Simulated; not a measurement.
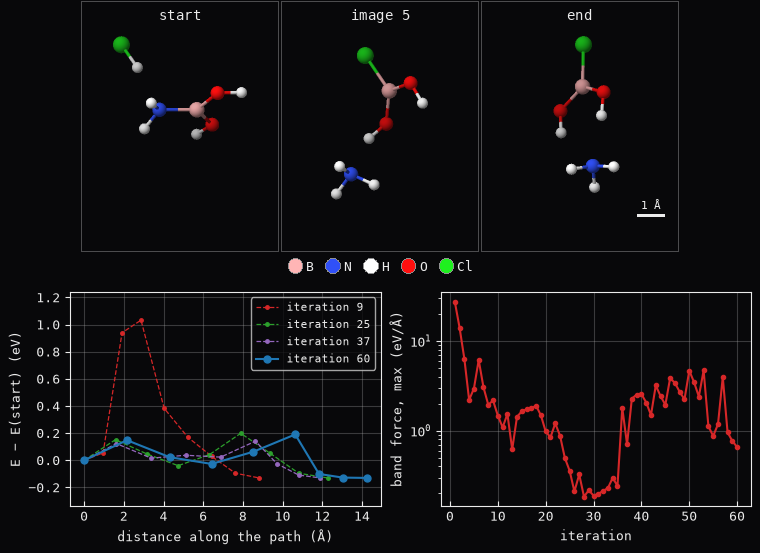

A search for the minimum-energy path of BNH$_{5}$O$_{2}$Cl by the nudged elastic band. Images are numbered from 0 (start) to 8 (end). The plot follows the band through its iterations. The picture is a ball-and-stick view, seen from a free direction.

The calculation used an electronic-structure code, RHF/6-31G*. Set-up: 7 movable images; climbing image; force threshold 0.05 eV/Å; iteration limit 60; starting path through a guess of the saddle point.

How did the profile develop, and is the result final?

The result isn't final. The band hadn't converged when the run stopped after 60 iterations. The largest component of the band force went from 28 to 0.65 eV/Å. The barrier read from it is provisional: over the last two iterations the highest image moved from 0.331 eV to 0.191 eV. The first iteration put the highest image at 13.029 eV. Relative to the start the highest point is image 5 at +0.191 eV and the end lies at −0.130 eV, but the profile dips to −0.027 eV at image 3 on the way, so there may be more than one step; on an unconverged band the side maxima are provisional.

Limits of the set-up: Hartree-Fock leaves out electron correlation.

The run took 13 min on 1 thread of Arm Neoverse V1, on a shared host, peak memory 0.18 GiB.
